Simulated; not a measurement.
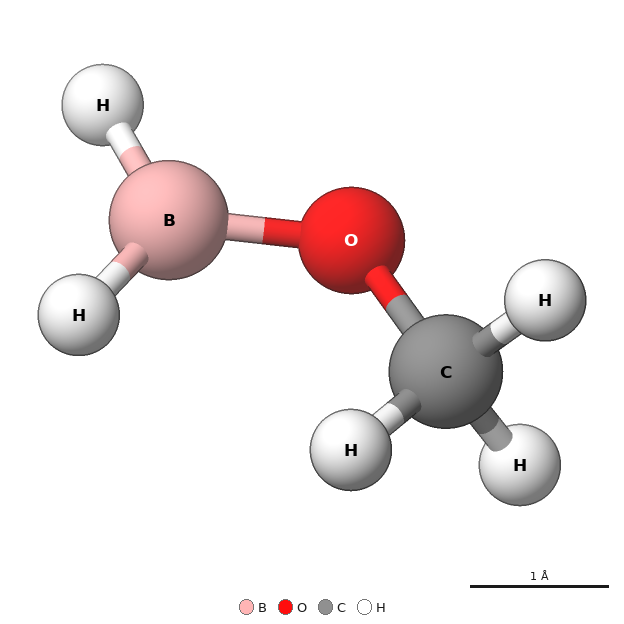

The structure as it stands in the input.

Input file:

```yaml
crystal:
  periodic: [false, false, false]
  atoms:
    - {symbol: B, position_ang: [-0.618958, 0.827451, -0.859355]}
    - {symbol: O, position_ang: [0.526860, 0.427746, -0.294134]}
    - {symbol: C, position_ang: [0.577916, -0.627647, 0.644658]}
    - {symbol: H, position_ang: [-1.655678, 0.285896, -0.574806]}
    - {symbol: H, position_ang: [-0.550898, 1.730637, -1.641185]}
    - {symbol: H, position_ang: [-0.416150, -1.046529, 0.825004]}
    - {symbol: H, position_ang: [1.239449, -1.407596, 0.262722]}
    - {symbol: H, position_ang: [0.989560, -0.246959, 1.581394]}
basis:
  gaussian: {orbitals: def2-SVP}
hamiltonian: {xc: {name: BLYP}}
md: {timestep: 0.5 fs, n_steps: 50, ensemble: nve, temperature: 700, initial_velocities: maxwell_boltzmann, seed: 458}
```

It was started with:

```sh
dft run in.yaml --threads 4 --pin off --events-out ev --progress --plain --max-ram 10444MiB
```

What the program printed (its end):

```
mean field -3837.60387617 eV, -141.0293412280 hartree, gradient 1.8e-5 eV, S^2 0.000000; 0 other end points of the search recorded, 0 dependent functions left out
the calculation of the forces begins
reference -3837.60417132 eV, -141.0293520745 hartree; 12, 12 occupied and 55, 55 virtual orbitals, 745 factors
md step    48: t =    24.00 fs  T =   374.0 K  F+E_penalty+E_count = -3837.60387617 eV  E_kin = 0.290036 eV  conserved = -3837.31384039 eV  (28 SCF iters)
these checks for a lower state are left out or cut short: starts, cluster_reference, orbital_swaps, neighbouring_geometries, increment
745 factors; their error is unknown
mean field -3837.61209556 eV, -141.0296432850 hartree, gradient 1.8e-5 eV, S^2 0.000000; 0 other end points of the search recorded, 0 dependent functions left out
the calculation of the forces begins
reference -3837.61239075 eV, -141.0296541331 hartree; 12, 12 occupied and 55, 55 virtual orbitals, 745 factors
md step    49: t =    24.50 fs  T =   384.4 K  F+E_penalty+E_count = -3837.61209556 eV  E_kin = 0.298129 eV  conserved = -3837.31396614 eV  (28 SCF iters)
these checks for a lower state are left out or cut short: starts, cluster_reference, orbital_swaps, neighbouring_geometries, increment
745 factors; their error is unknown
mean field -3837.62561724 eV, -141.0301401976 hartree, gradient 1.8e-5 eV, S^2 0.000000; 0 other end points of the search recorded, 0 dependent functions left out
the calculation of the forces begins
reference -3837.62591240 eV, -141.0301510443 hartree; 12, 12 occupied and 55, 55 virtual orbitals, 745 factors
745 factors; their error is unknown
mean field -3837.62561724 eV, -141.0301401976 hartree, gradient 1.8e-5 eV, S^2 0.000000; 1 other end points of the search recorded, 0 dependent functions left out
the calculation of the forces begins
reference -3837.62591240 eV, -141.0301510443 hartree; 12, 12 occupied and 55, 55 virtual orbitals, 745 factors
md step    50: t =    25.00 fs  T =   401.4 K  F+E_penalty+E_count = -3837.62561724 eV  E_kin = 0.311292 eV  conserved = -3837.31432511 eV  (24 SCF iters)
Total energy: -3837.62591240 eV, -141.0301510443 hartree
Atom 0 at    -0.624941     0.851858    -0.943470 Å, force     0.015513    -0.086739     0.220963 eV/Å
Atom 1 at     0.469815     0.432989    -0.252474 Å, force    -0.704504     0.519300     0.370820 eV/Å
Atom 2 at     0.623529    -0.668313     0.693863 Å, force     1.800613     1.879069    -0.726129 eV/Å
Atom 3 at    -1.752495     0.328530    -0.907552 Å, force     0.521132     0.007466     0.200762 eV/Å
Atom 4 at    -0.429698     1.839318    -1.634031 Å, force    -0.023048    -0.130082    -0.019027 eV/Å
Atom 5 at    -0.281476    -0.999181     1.162431 Å, force    -1.118739    -0.397348     0.388127 eV/Å
Atom 6 at     1.091105    -1.373489     0.028363 Å, force     0.325355    -1.513206     0.073500 eV/Å
Atom 7 at     1.404912    -0.340124     1.458443 Å, force    -0.816322    -0.278459    -0.509016 eV/Å
Dipole moment:     0.098466    -0.338005     0.291180 e Å
```

The run converged.

Timing: a run of the calculation behind this (8 atoms in its input) took 21 s (wall time) on 4 threads of Arm Neoverse V1. The host was shared, so the time is rough. The program was a development build.
